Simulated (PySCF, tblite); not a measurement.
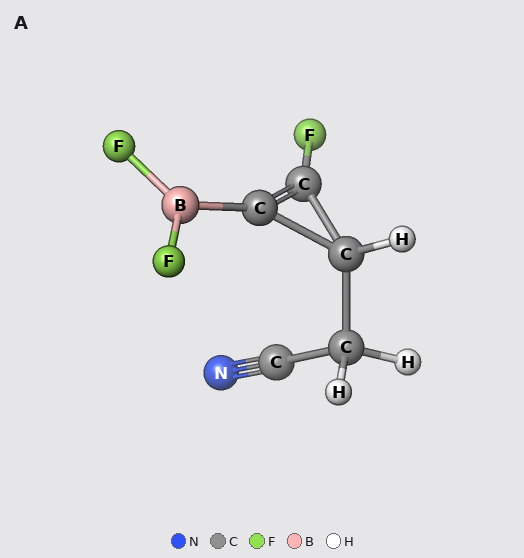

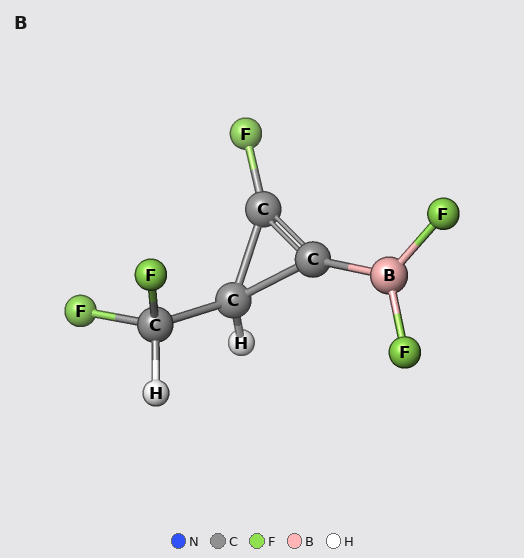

Two related species, optimised with GFN2-xTB; properties computed with PySCF 2.14.0. Both: charge 0, singlet.

### Identify both.

A is C5H3BF3N (N#CC[C@H]1C(F)=C1B(F)F), B is C4H2BF5 (FB(F)C1=C(F)[C@@H]1C(F)F).

Compare them. With CAM-B3LYP/def2-SVPD: dipole moment (D), HOMO–LUMO gap (eV), HOMO energy (Kohn–Sham orbital) (eV), lowest vertical singlet excitation (eV), mean static polarisability (bohr³). With PBE0/pcSseg-1: shielding of B (ppm), Hirshfeld charge of B (e), IAO charge of B (e). With GFN2-xTB: mean B–C length (Å), mean B–F length (Å).

```json
{"quantity": "dipole moment (D)", "A": "4.65", "B": "2.01"}
{"quantity": "HOMO–LUMO gap (eV)", "A": "8.88", "B": "8.88"}
{"quantity": "HOMO energy (Kohn–Sham orbital) (eV)", "A": "−9.82", "B": "−9.83"}
{"quantity": "lowest vertical singlet excitation (eV)", "A": "5.77", "B": "5.79"}
{"quantity": "mean static polarisability (bohr³)", "A": "71.0", "B": "60.4"}
{"quantity": "shielding of B (ppm)", "A": "81.7", "B": "82.1"}
{"quantity": "Hirshfeld charge of B (e)", "A": "0.31", "B": "0.31"}
{"quantity": "IAO charge of B (e)", "A": "0.71", "B": "0.72"}
{"quantity": "mean B–C length (Å)", "A": "1.521", "B": "1.524"}
{"quantity": "mean B–F length (Å)", "A": "1.316", "B": "1.314"}
```

Each is one conformer, and GFN2-xTB frequency runs at these geometries show minima.

The geometry is semi-empirical. Around B such bond lengths and angles can be off by a tenth of an ångström or more and by several degrees, and values that hang on the shape move with them.

Wall time of the runs with 12 to 13 atoms in the input: PBE0/pcSseg-1 NMR shielding in PySCF (2 runs), 52 to 57 s each; TDDFT CAM-B3LYP/def2-SVPD in PySCF (2 runs), 1.9 to 2.1 min each. They ran on one thread of Arm Neoverse N1. The hosts were shared with other jobs, which can slow a run.
